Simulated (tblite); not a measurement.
# Geometry relaxation, with input and output: C₄H₇BrO₂Si₂ (part 1 of 2)

System: C₄H₇BrO₂Si₂, SMILES [SiH3]Oc1ccc([SiH2]Br)o1.
Method: GFN2-xTB geometry optimisation, gas phase (tblite 0.8.0).

It belongs to a series of runs on one base structure; here: SiH2 inserted into a C-Br bond.

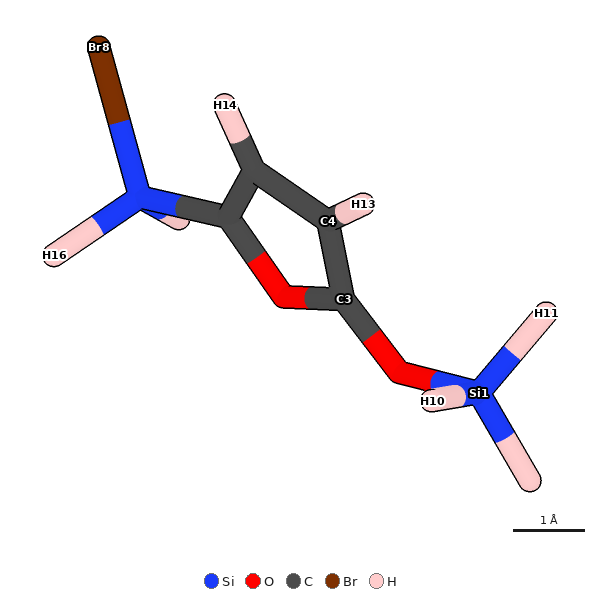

*The structure as given in the input (stick view, seen at a tilt; atoms are numbered from 1 in the order of the input).*

Bond lengths as drawn: Br–Si 2.21 Å, C–C 1.39 to 1.42 Å, C–H 1.07 to 1.08 Å, C–O 1.31 to 1.39 Å, C–Si 1.86 Å, H–Si 1.48 to 1.50 Å and O–Si 1.66 Å.

**Input**
```
{"job": {"kind": "relax", "xc": "GFN2-xTB", "basis": "xTB"}, "charge": 0, "multiplicity": 1}
Si     3.374800    -0.010600     0.142400
O      1.892000    -0.757800     0.238200
C      0.770100    -0.141800    -0.027600
C      0.353600     1.123300    -0.442900
C     -1.059200     1.064300    -0.529900
C     -1.463300    -0.221300    -0.195900
Si    -3.100300    -1.089100    -0.076400
Br    -4.582700     0.061200    -1.253100
O     -0.321900    -0.946100     0.116700
H      3.404400     1.160700     1.063300
H      3.595500     0.472600    -1.244500
H      4.447000    -0.954200     0.516600
H      0.979100     1.972200    -0.624000
H     -1.710000     1.874900    -0.834100
H     -3.022300    -2.461400    -0.621900
H     -3.564300    -1.138200     1.352200
```

The first line tells a small driver script what to run in tblite; the rest is the geometry in Å.

Launched with:
```bash
OMP_NUM_THREADS=1 python <driver script> task.json out
```

**Log**
```
step      E/eV     max force
  0    -759.44065    2.468
  1    -759.54695    1.117
  2    -759.58953    0.634
  3    -759.62646    0.373
  4    -759.63856    0.351
  5    -759.65265    0.312
  6    -759.66289    0.288
  7    -759.67335    0.345
  8    -759.68171    0.257
  9    -759.68785    0.194
 10    -759.69224    0.158
 11    -759.69581    0.183
 12    -759.69815    0.152
 13    -759.69967    0.077
 14    -759.70082    0.101
 15    -759.70194    0.098
 16    -759.70305    0.097
 17    -759.70380    0.049
 18    -759.70419    0.048
 19    -759.70448    0.052
 20    -759.70480    0.046
 21    -759.70512    0.046
 22    -759.70543    0.043
 23    -759.70577    0.047
 24    -759.70619    0.068
 25    -759.70667    0.065
 26    -759.70716    0.057
 27    -759.70767    0.053
 28    -759.70823    0.068
 29    -759.70878    0.071
 30    -759.70913    0.042
 31    -759.70929    0.036
 32    -759.70941    0.039
 33    -759.70956    0.037
 34    -759.70975    0.034
 35    -759.70992    0.027
 36    -759.71003    0.022
 37    -759.71012    0.023
 38    -759.71021    0.025
 39    -759.71031    0.028
 40    -759.71043    0.029
 41    -759.71054    0.030
 42    -759.71069    0.047
 43    -759.71089    0.055
 44    -759.71111    0.046
 45    -759.71132    0.033
 46    -759.71149    0.036
 47    -759.71164    0.037
 48    -759.71184    0.038
 49    -759.71216    0.049
 50    -759.71258    0.065
 51    -759.71293    0.064
 52    -759.71316    0.039
 53    -759.71335    0.032
 54    -759.71356    0.052
 55    -759.71385    0.070
 56    -759.71421    0.072
 57    -759.71454    0.052
 58    -759.71477    0.036
 59    -759.71491    0.030
 60    -759.71501    0.034
 61    -759.71511    0.027
 62    -759.71520    0.018
 63    -759.71527    0.017
 64    -759.71532    0.019
 65    -759.71535    0.014
 66    -759.71538    0.016
 67    -759.71542    0.018
 68    -759.71550    0.031
 69    -759.71562    0.035
 70    -759.71573    0.033
 71    -759.71581    0.034
 72    -759.71590    0.033
 73    -759.71603    0.043
 74    -759.71620    0.048
 75    -759.71638    0.031
 76    -759.71651    0.033
 77    -759.71663    0.034
 78    -759.71678    0.046
 79    -759.71699    0.056
 80    -759.71721    0.037
 81    -759.71739    0.032
 82    -759.71750    0.030
 83    -759.71760    0.031
 84    -759.71767    0.019
 85    -759.71771    0.013
 86    -759.71772    0.011
 87    -759.71774    0.015
 88    -759.71776    0.017
 89    -759.71778    0.012
 90    -759.71779    0.006
```

**Trajectory as extended XYZ (Å, eV, eV/Å), 14 of the 91 frames kept, from step=0 to step=90**
```
16
Properties=species:S:1:pos:R:3:forces:R:3 step=0 energy=-759.44065
Si    3.3748   -0.0106    0.1424    0.4740   0.3470  -0.0140
O     1.8920   -0.7578    0.2382    1.4130   0.4920  -0.0050
C     0.7701   -0.1418   -0.0276   -2.3980   0.4380  -0.3850
C     0.3536    1.1233   -0.4429    0.1830  -1.1670   0.5080
C    -1.0592    1.0643   -0.5299   -0.1500  -0.5130   0.0040
C    -1.4633   -0.2213   -0.1959    1.2490   0.8000  -0.1800
Si   -3.1003   -1.0891   -0.0764    0.1150  -0.5680   0.7090
Br   -4.5827    0.0612   -1.2531    0.1210  -0.0490   0.1000
O    -0.3219   -0.9461    0.1167   -0.2430   0.5120  -0.1730
H     3.4044    1.1607    1.0633   -0.1290  -0.3650  -0.2600
H     3.5955    0.4726   -1.2445   -0.1670  -0.1480   0.3310
H     4.4470   -0.9542    0.5166   -0.6680   0.0050  -0.0610
H     0.9791    1.9722   -0.6240    0.0290  -0.0460  -0.0160
H    -1.7100    1.8749   -0.8341    0.2110  -0.2890   0.1150
H    -3.0223   -2.4614   -0.6219   -0.1060   0.4430   0.0330
H    -3.5643   -1.1382    1.3522    0.0680   0.1080  -0.7050
16
Properties=species:S:1:pos:R:3:forces:R:3 step=7 energy=-759.67335
Si    3.4011    0.0447    0.1286    0.0320   0.0710   0.0030
O     1.9259   -0.6673    0.2204   -0.0260  -0.1760   0.0590
C     0.7283   -0.1559   -0.0272    0.1320  -0.0530   0.0340
C     0.3474    1.0927   -0.4219   -0.0280   0.1320  -0.0730
C    -1.0567    1.0529   -0.5386    0.0210  -0.0180   0.0250
C    -1.4380   -0.2162   -0.2052    0.0470  -0.0830   0.0190
Si   -3.0532   -1.1000   -0.0483   -0.0790  -0.2320   0.2430
Br   -4.5315    0.0370   -1.2111   -0.1420   0.1870  -0.1330
O    -0.3315   -0.9611    0.1163    0.0380   0.1240  -0.0370
H     3.3959    1.1684    1.0651    0.0580   0.0520  -0.0440
H     3.5896    0.4792   -1.2539    0.0510   0.0710   0.0010
H     4.3321   -1.0053    0.5217   -0.2490  -0.0410  -0.0110
H     0.9908    1.9223   -0.6134    0.0920   0.0620  -0.0010
H    -1.6978    1.8611   -0.8312   -0.0160  -0.0540  -0.0070
H    -3.0312   -2.4269   -0.6378    0.0350  -0.0580  -0.0450
H    -3.5789   -1.1166    1.3155    0.0320   0.0160  -0.0320
16
Properties=species:S:1:pos:R:3:forces:R:3 step=14 energy=-759.70082
Si    3.3934    0.0689    0.1221    0.0150  -0.0290   0.0190
O     1.9323   -0.6652    0.2257   -0.0310  -0.0450   0.0070
C     0.7394   -0.1535   -0.0273   -0.0140  -0.0070   0.0110
C     0.3562    1.0948   -0.4259   -0.0520   0.0120  -0.0170
C    -1.0493    1.0412   -0.5369   -0.0470   0.0010  -0.0060
C    -1.4300   -0.2296   -0.2012    0.0150  -0.0410   0.0160
Si   -3.0544   -1.1190   -0.0364    0.0230   0.0030   0.0310
Br   -4.5193    0.0611   -1.2069    0.0150   0.0310   0.0000
O    -0.3158   -0.9626    0.1175   -0.0050   0.0070   0.0090
H     3.4155    1.1977    1.0498    0.0360   0.0510  -0.0180
H     3.6061    0.5117   -1.2535    0.0270   0.0510  -0.0100
H     4.2232   -1.0479    0.5244    0.0280  -0.0590   0.0210
H     1.0083    1.9230   -0.6113   -0.0400   0.0000  -0.0070
H    -1.7022    1.8374   -0.8331   -0.0100   0.0090  -0.0130
H    -3.0253   -2.4388   -0.6545   -0.0050   0.0480   0.0410
H    -3.5857   -1.1103    1.3266    0.0480  -0.0330  -0.0820
16
Properties=species:S:1:pos:R:3:forces:R:3 step=21 energy=-759.70512
Si    3.3989    0.0625    0.1258   -0.0090  -0.0060   0.0030
O     1.9324   -0.6639    0.2264   -0.0320   0.0330  -0.0020
C     0.7386   -0.1515   -0.0251   -0.0350   0.0040  -0.0040
C     0.3471    1.0934   -0.4287    0.0010   0.0200  -0.0020
C    -1.0579    1.0367   -0.5389    0.0130   0.0010  -0.0090
C    -1.4303   -0.2347   -0.1990    0.0190  -0.0140   0.0110
Si   -3.0530   -1.1180   -0.0384   -0.0280   0.0060  -0.0050
Br   -4.5079    0.0806   -1.2049    0.0270   0.0020   0.0200
O    -0.3153   -0.9625    0.1231   -0.0030  -0.0070   0.0020
H     3.4347    1.2092    1.0325    0.0210   0.0010   0.0270
H     3.6189    0.5301   -1.2415    0.0220  -0.0120  -0.0230
H     4.2094   -1.0698    0.5302    0.0190  -0.0070   0.0050
H     0.9917    1.9254   -0.6161    0.0070   0.0290  -0.0150
H    -1.7117    1.8317   -0.8390   -0.0010  -0.0190  -0.0030
H    -3.0267   -2.4368   -0.6492   -0.0130  -0.0200  -0.0210
H    -3.5765   -1.1233    1.3217   -0.0080  -0.0100   0.0160
16
Properties=species:S:1:pos:R:3:forces:R:3 step=28 energy=-759.70823
Si    3.4106    0.0595    0.1295    0.0050   0.0080   0.0040
O     1.9293   -0.6352    0.2300    0.0260  -0.0140   0.0090
C     0.7320   -0.1344   -0.0243    0.0220  -0.0100   0.0040
C     0.3308    1.1046   -0.4364    0.0020  -0.0290  -0.0120
C    -1.0733    1.0285   -0.5468    0.0060   0.0340  -0.0050
C    -1.4357   -0.2433   -0.1956    0.0580   0.0080   0.0050
Si   -3.0561   -1.1318   -0.0330   -0.0110   0.0520  -0.0420
Br   -4.4817    0.1130   -1.1896   -0.0030  -0.0220   0.0310
O    -0.3133   -0.9565    0.1306    0.0340   0.0050   0.0160
H     3.4748    1.2038    1.0399    0.0050  -0.0140   0.0040
H     3.6511    0.5218   -1.2382   -0.0040  -0.0230   0.0120
H     4.2079   -1.0846    0.5366   -0.0270   0.0190  -0.0100
H     0.9713    1.9394   -0.6340   -0.0430  -0.0100   0.0010
H    -1.7320    1.8148   -0.8534   -0.0470   0.0180  -0.0170
H    -3.0466   -2.4417   -0.6640   -0.0100  -0.0100  -0.0150
H    -3.5769   -1.1488    1.3276   -0.0120  -0.0120   0.0150
16
Properties=species:S:1:pos:R:3:forces:R:3 step=35 energy=-759.70992
Si    3.4204    0.0612    0.1341   -0.0030  -0.0050  -0.0010
O     1.9341   -0.6210    0.2345    0.0010   0.0010   0.0080
C     0.7355   -0.1252   -0.0227    0.0100   0.0250  -0.0010
C     0.3251    1.1080   -0.4456   -0.0120   0.0080  -0.0010
C    -1.0789    1.0250   -0.5534   -0.0120  -0.0190   0.0050
C    -1.4310   -0.2470   -0.1907   -0.0200  -0.0020   0.0000
Si   -3.0550   -1.1320   -0.0350    0.0070  -0.0130   0.0010
Br   -4.4803    0.1280   -1.1715   -0.0140  -0.0040   0.0150
O    -0.3053   -0.9514    0.1412    0.0040   0.0170  -0.0070
H     3.4982    1.2009    1.0492    0.0010  -0.0090  -0.0150
H     3.6664    0.5097   -1.2370   -0.0040   0.0000   0.0190
H     4.2012   -1.0940    0.5396   -0.0040   0.0090   0.0010
H     0.9511    1.9518   -0.6476    0.0110  -0.0180  -0.0040
H    -1.7503    1.8011   -0.8646    0.0250  -0.0090  -0.0030
H    -3.0613   -2.4383   -0.6777    0.0030   0.0220  -0.0090
H    -3.5773   -1.1680    1.3263    0.0060  -0.0010  -0.0070
16
Properties=species:S:1:pos:R:3:forces:R:3 step=42 energy=-759.71069
Si    3.4252    0.0583    0.1386    0.0030   0.0110  -0.0040
O     1.9344   -0.6095    0.2423    0.0050  -0.0220   0.0130
C     0.7364   -0.1165   -0.0196    0.0030  -0.0110   0.0020
C     0.3212    1.1118   -0.4507    0.0100  -0.0090  -0.0040
C    -1.0821    1.0209   -0.5582    0.0040   0.0030  -0.0100
C    -1.4293   -0.2502   -0.1878   -0.0350   0.0280  -0.0130
Si   -3.0553   -1.1333   -0.0364    0.0190  -0.0210   0.0090
Br   -4.4946    0.1327   -1.1474   -0.0030   0.0090   0.0060
O    -0.3003   -0.9470    0.1484   -0.0340   0.0120  -0.0010
H     3.5118    1.2000    1.0478    0.0060   0.0110   0.0110
H     3.6713    0.5060   -1.2313    0.0050   0.0000  -0.0110
H     4.1984   -1.1009    0.5453    0.0000   0.0000   0.0030
H     0.9467    1.9536   -0.6618    0.0010  -0.0030   0.0020
H    -1.7528    1.7940   -0.8772   -0.0010  -0.0080   0.0000
H    -3.0657   -2.4292   -0.6992    0.0040   0.0100  -0.0010
H    -3.5729   -1.1817    1.3261    0.0120  -0.0110  -0.0020
```

Cost: the GFN2-xTB geometry optimisation behind this (16 atoms in its input) took 0.94 s of wall time on one thread of Arm Neoverse V1, with a peak memory of 0.18 GiB. The host was shared, so the time is rough.
